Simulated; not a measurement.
# Si2Ni: a trial structure relaxed

Where does Si2Ni go from the start given, Cu2Sb type (P4/nmm, No. 129)?

Computed with an electronic-structure code (DFT PBE, scalar-relativistic, plane waves, PAW, unless a step's input says otherwise).

## (1) The starting structure

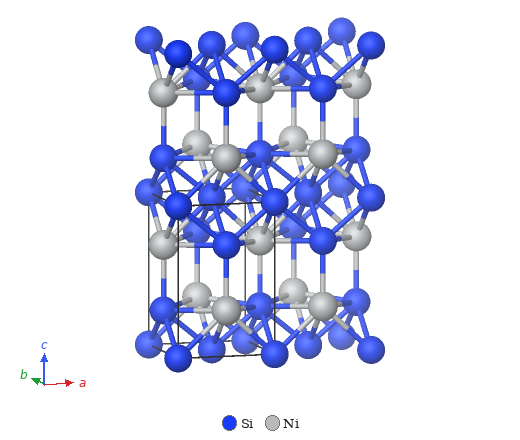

Start, viewed slightly off an axis; silicon blue, nickel light grey. 2×1×2 cells are drawn. Atoms on the faces are drawn again on the opposite ones.

Structure file:

```
Si Ni
1.0
     3.66684    0.00000    0.00000
     0.00000    3.66684    0.00000
     0.00000    0.00000    5.59486
Si Ni
4 2
Direct
  0.00000 0.00000 0.00000
  0.50000 0.50000 0.00000
  0.00000 0.50000 0.27000
  0.50000 0.00000 0.73000
  0.00000 0.50000 0.70000
  0.50000 0.00000 0.30000
```

## (2) A first look at the start

input.yaml reads:

```yaml
crystal:
  lattice:
    - [3.666835573, 0.0, 0.0]
    - [0.0, 3.666835573, 0.0]
    - [0.0, 0.0, 5.594863596]
  atoms:
    - { symbol: Si, position: [0.0, 0.0, 0.0] }
    - { symbol: Si, position: [0.5, 0.5, 0.0] }
    - { symbol: Si, position: [0.0, 0.5, 0.27] }
    - { symbol: Si, position: [0.5, 0.0, 0.73] }
    - { symbol: Ni, position: [0.0, 0.5, 0.7], spin: 2.0 }
    - { symbol: Ni, position: [0.5, 0.0, 0.3], spin: 2.0 }
basis:
  ecutwfc: 420
kpoints:
  mp_grid: { grid: [6, 6, 4] }
hamiltonian:
  xc: pbe
scf:
  occupations: { method: gaussian, width: 0.1 }
  lower_state_search: "off"
output:
  forces: true
  stress: true
  eigenvalues: true
  populations: true
magnetization:
  spin_polarized: true
```

On the command line:

```console
$ dft run input.yaml --threads 1 --pin off --max-ram 2560MiB --backend cpu --events-out ev --progress --plain --runs-dir out
```

The log of the run (excerpt; [...] marks lines left out):

```text
[...]
SCF converged after 14 iterations
Magnetization: -0.0000 μB (26.0000 up, 26.0000 down)
Absolute magnetization: 0.0000 μB (∫|ρ↑−ρ↓|, with the PAW one-centre terms)
Spin contamination: 0.0000 ħ² per cell (⟨S²⟩ above its minimum at these occupations)
Per-site moments (μB) at R_I (Å): [(2.4759298264150893e-8, 0.9799261071440989), (2.4759298419828915e-8, 0.9799261071440989), (8.700070768057042e-10, 0.9799261071440989), (8.700067378980602e-10, 0.979926107144099), (-3.1321938558870976e-8, 0.9923889303405), (-3.1321938844990064e-8, 0.9923889303405)]
Free energy (F): -14221.002426 eV
[...]
E sigma→0 (E₀):  -14220.996679 eV
Entropy (-TS):   -0.011494 eV (-1.916 meV/atom)
[...]
  atom   4  Si     0.00000000     0.00000000    -3.34456837
  atom   5  Ni     0.00000000     0.00000000    -0.24940583
  atom   6  Ni     0.00000000     0.00000000     0.24940583
[...]
--- Stress (GPa, compression-positive) ---
       12.895925       0.000000       0.000000
        0.000000      12.895925       0.000000
        0.000000       0.000000       7.868729
  P = ⅓ Tr σ = 11.2202 GPa (112.202 kbar)
--- Band table (eV; the first three rows and the last of 60) ---
[...]
--- Löwdin populations: 6 sites ---
  site symbol       q [e]    m [muB]
     0     Si      3.8647     0.0000
     1     Si      3.8647     0.0000
     2     Si      4.2360    -0.0000
     3     Si      4.2360    -0.0000
     4     Ni     17.5235    -0.0000
     5     Ni     17.5235    -0.0000
  spilling = 0.014452 (of n_electrons = 52.000000)
```

Run time: 16 s. Hardware: 1 thread of Arm Neoverse V1, shared host; peak memory 0.4 GiB.

By site:

| atom | Löwdin electrons |
| --- | --- |
| Si1 | 3.86 |
| Si2 | 3.86 |
| Si3 | 4.24 |
| Si4 | 4.24 |
| Ni5 | 17.52 |
| Ni6 | 17.52 |

The Löwdin counts miss 0.75 of the 52 electrons, which the atomic orbitals do not span, so they are no charges.

Read-out: pressure 11.2 GPa, largest force 3.34 eV/Å, gap on this mesh none (metal). Stress or forces are large, so a loose relaxation on a coarse mesh comes first.

[end of part 1 of 3]
